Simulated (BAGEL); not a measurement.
# HF/STO-3G (density fitting with cc-pvqz-jkfit) run of C5H6S (3-methylthiophene)

Aim: the vertical ionisation energy of C5H6S (3-methylthiophene) at HF/STO-3G (density fitting with cc-pvqz-jkfit), from 2 runs. 

The calculation is run with BAGEL 1.2.2.

### 1 Starting point

C5H6S: 12 atoms, total charge 0, spin state singlet. As SMILES, `Cc1ccsc1`. The coordinates come from a PBE0-D4/def2-TZVP relaxation.

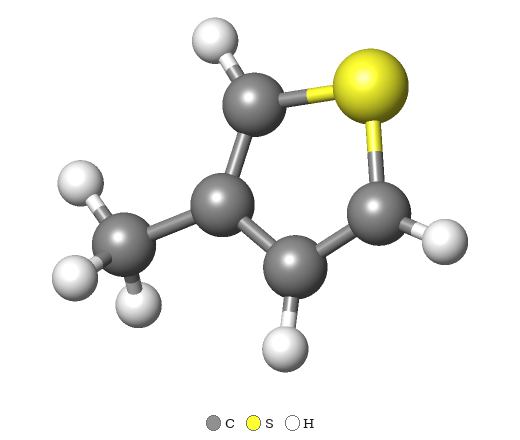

Viewed from a chosen angle; carbon grey, sulfur yellow, hydrogen white.

### 2 A single-point energy at HF/STO-3G (density fitting with cc-pvqz-jkfit)

The input, job.json:

```json
{ "bagel": [

{
  "title": "molecule",
  "basis": "sto-3g",
  "df_basis": "cc-pvqz-jkfit",
  "angstrom": "true",
  "geometry": [
    { "atom": "C", "xyz": [   -0.559360,   -0.591360,    1.528550 ] },
    { "atom": "C", "xyz": [   -0.158900,    0.026180,    0.229440 ] },
    { "atom": "C", "xyz": [    0.775370,   -0.553790,   -0.673670 ] },
    { "atom": "C", "xyz": [    0.977320,    0.197620,   -1.791100 ] },
    { "atom": "S", "xyz": [    0.036710,    1.618980,   -1.762770 ] },
    { "atom": "C", "xyz": [   -0.635610,    1.213700,   -0.247630 ] },
    { "atom": "H", "xyz": [   -1.290180,    0.026330,    2.051760 ] },
    { "atom": "H", "xyz": [   -1.001710,   -1.579720,    1.376020 ] },
    { "atom": "H", "xyz": [    0.304250,   -0.721100,    2.186730 ] },
    { "atom": "H", "xyz": [    1.276270,   -1.496870,   -0.493190 ] },
    { "atom": "H", "xyz": [    1.628230,   -0.010670,   -2.626420 ] },
    { "atom": "H", "xyz": [   -1.352420,    1.870700,    0.222270 ] }
  ]
},
{
  "title": "hf"
},
{
  "title": "print",
  "file": "orbitals.molden",
  "orbitals": "true"
}

]}
```

Started as:

```sh
$ BAGEL_NUM_THREADS=1 BAGEL job.json > job.out
```

Output:

```text
* using 1 threads per process

  ===============================================================
  ===============================================================

  *** Geometry ***

  { "atom" : "C", "xyz" : [     -1.057037,     -1.117508,      2.888541 ] },
  { "atom" : "C", "xyz" : [     -0.300277,      0.049473,      0.433579 ] },
  { "atom" : "C", "xyz" : [      1.465237,     -1.046511,     -1.273052 ] },
  { "atom" : "C", "xyz" : [      1.846867,      0.373448,     -3.384688 ] },
  { "atom" : "S", "xyz" : [      0.069372,      3.059429,     -3.331153 ] },
  { "atom" : "C", "xyz" : [     -1.201129,      2.293561,     -0.467953 ] },
  { "atom" : "H", "xyz" : [     -2.438087,      0.049756,      3.877264 ] },
  { "atom" : "H", "xyz" : [     -1.892958,     -2.985238,      2.600301 ] },
  { "atom" : "H", "xyz" : [      0.574949,     -1.362682,      4.132321 ] },
  { "atom" : "H", "xyz" : [      2.411801,     -2.828674,     -0.931994 ] },
  { "atom" : "H", "xyz" : [      3.076909,     -0.020163,     -4.963214 ] },
  { "atom" : "H", "xyz" : [     -2.555703,      3.535111,      0.420029 ] },

  Number of auxiliary basis functions:      984

  Since a DF basis is specified, we compute 2- and 3-index integrals:
    o Being stored without compression. Storage requirement is 0.013 GB

  Number of basis functions:       40
  Number of electrons      :       52

    * METHOD: MOLECULE                             0.81

  *** RHF ***

  === Nuclear Repulsion ===
   271.8009426302

      * DIIS with orbital gradients will be used.

  === RHF iteration (sto-3g) ===
      0       -583.63602421          0.00683960           0.07
      1       -583.67034092          0.00212456           0.07
      2       -583.67321392          0.00085302           0.07
      3       -583.67367190          0.00019292           0.06
      4       -583.67370494          0.00008105           0.06
      5       -583.67371773          0.00001744           0.06
      6       -583.67371824          0.00000374           0.07
      7       -583.67371825          0.00000146           0.07
      8       -583.67371826          0.00000048           0.07
      9       -583.67371826          0.00000016           0.07
     10       -583.67371826          0.00000005           0.07
     11       -583.67371826          0.00000002           0.07
     12       -583.67371826          0.00000001           0.07
    * SCF iteration converged.

    * Permanent dipole moment:
           (    0.014933,    -0.026735,     0.003671) a.u.

    * METHOD: HF                                   0.99

    * METHOD: PRINT                                0.00

  ===============================================================
```

Wall time 1.9 s (1 thread of Intel Xeon 6975P-C (Granite Rapids), shared host); peak memory 0.12 GiB.

### 3 The doublet cation at the same level

The input, calc.json:

```json
{ "bagel": [

{
  "title": "molecule",
  "basis": "sto-3g",
  "df_basis": "cc-pvqz-jkfit",
  "angstrom": true,
  "geometry": [
    { "atom": "C", "xyz": [      -0.559360,      -0.591360,       1.528550 ] },
    { "atom": "C", "xyz": [      -0.158900,       0.026180,       0.229440 ] },
    { "atom": "C", "xyz": [       0.775370,      -0.553790,      -0.673670 ] },
    { "atom": "C", "xyz": [       0.977320,       0.197620,      -1.791100 ] },
    { "atom": "S", "xyz": [       0.036710,       1.618980,      -1.762770 ] },
    { "atom": "C", "xyz": [      -0.635610,       1.213700,      -0.247630 ] },
    { "atom": "H", "xyz": [      -1.290180,       0.026330,       2.051760 ] },
    { "atom": "H", "xyz": [      -1.001710,      -1.579720,       1.376020 ] },
    { "atom": "H", "xyz": [       0.304250,      -0.721100,       2.186730 ] },
    { "atom": "H", "xyz": [       1.276270,      -1.496870,      -0.493190 ] },
    { "atom": "H", "xyz": [       1.628230,      -0.010670,      -2.626420 ] },
    { "atom": "H", "xyz": [      -1.352420,       1.870700,       0.222270 ] }
  ]
},

{ "title": "uhf", "charge": 1, "nopen": 1 },

{ "title": "print", "file": "orbitals.molden", "orbitals": true }

]}
```

Started as:

```sh
$ BAGEL_NUM_THREADS=1 BAGEL calc.json > calc.out
```

Output:

```text
* using 1 threads per process

  ===============================================================
  ===============================================================

  *** Geometry ***

  { "atom" : "C", "xyz" : [     -1.057037,     -1.117508,      2.888541 ] },
  { "atom" : "C", "xyz" : [     -0.300277,      0.049473,      0.433579 ] },
  { "atom" : "C", "xyz" : [      1.465237,     -1.046511,     -1.273052 ] },
  { "atom" : "C", "xyz" : [      1.846867,      0.373448,     -3.384688 ] },
  { "atom" : "S", "xyz" : [      0.069372,      3.059429,     -3.331153 ] },
  { "atom" : "C", "xyz" : [     -1.201129,      2.293561,     -0.467953 ] },
  { "atom" : "H", "xyz" : [     -2.438087,      0.049756,      3.877264 ] },
  { "atom" : "H", "xyz" : [     -1.892958,     -2.985238,      2.600301 ] },
  { "atom" : "H", "xyz" : [      0.574949,     -1.362682,      4.132321 ] },
  { "atom" : "H", "xyz" : [      2.411801,     -2.828674,     -0.931994 ] },
  { "atom" : "H", "xyz" : [      3.076909,     -0.020163,     -4.963214 ] },
  { "atom" : "H", "xyz" : [     -2.555703,      3.535111,      0.420029 ] },

  Number of auxiliary basis functions:      984

  Since a DF basis is specified, we compute 2- and 3-index integrals:
    o Being stored without compression. Storage requirement is 0.013 GB

  Number of basis functions:       40
  Number of electrons      :       52

    * METHOD: MOLECULE                             0.80

  *** Open-shell HF ***

  === Nuclear Repulsion ===
   271.8009426302

      * DIIS with orbital gradients will be used.

  === UHF iteration (sto-3g) ===
      0       -583.37092112          0.02248174           0.13
      1       -583.45484495          0.00726528           0.12
      2       -583.46582289          0.00269093           0.12
      3       -583.46828570          0.00089297           0.12
      4       -583.46979075          0.00046674           0.12
      5       -583.47028505          0.00031297           0.12
      6       -583.47073786          0.00021900           0.12
      7       -583.47086515          0.00020851           0.12
      8       -583.47099713          0.00019939           0.12
      9       -583.47128748          0.00016828           0.12
     10       -583.47152572          0.00027363           0.12
     11       -583.47162413          0.00005734           0.12
     12       -583.47162128          0.00004132           0.12
     13       -583.47162700          0.00000916           0.12
     14       -583.47162714          0.00000667           0.12
     15       -583.47162721          0.00000270           0.12
     16       -583.47162726          0.00000168           0.12
     17       -583.47162727          0.00000078           0.12
     18       -583.47162728          0.00000040           0.14
     19       -583.47162728          0.00000022           0.14
     20       -583.47162728          0.00000014           0.13
     21       -583.47162728          0.00000010           0.12
     22       -583.47162728          0.00000006           0.12
     23       -583.47162728          0.00000003           0.12
     24       -583.47162728          0.00000001           0.12
     25       -583.47162728          0.00000001           0.12
     26       -583.47162728          0.00000001           0.12
    * SCF iteration converged.

    * S^2 (UHF) is 0.9068

    * Permanent dipole moment:
           (    0.059015,     0.023792,    -0.121292) a.u.

    * METHOD: UHF                                  3.47

    * METHOD: PRINT                                0.00

  ===============================================================
```

Wall time 4.5 s (1 thread of Intel Xeon 6975P-C (Granite Rapids), shared host); peak memory 0.12 GiB.

### 4 Results

Level: HF/STO-3G (density fitting with cc-pvqz-jkfit).

| quantity | value |
| --- | --- |
| singlet C5H6S: total energy | -583.67372 Eh |
| singlet C5H6S: dipole moment | 0.08 D |
| singlet C5H6S: HOMO energy | -6.76 eV |
| singlet C5H6S: LUMO energy | 7.38 eV |
| singlet C5H6S: HOMO–LUMO gap | 14.14 eV |
| doublet cation: total energy | -583.47163 Eh |
| doublet cation: ⟨S²⟩ | 0.907 |
| vertical ionisation energy (to the doublet cation) | 5.499 eV |

**Reading.** The vertical ionisation energy comes to 5.50 eV (531 kJ/mol). −ε(HOMO) before ionisation, 6.76 eV, is 1.26 eV above this ionisation energy. In a minimal basis such a difference can be off by several eV, whatever the method. ⟨S²⟩ (doublet cation) is 0.91 where a pure doublet has 0.75: the reference is spin-contaminated.
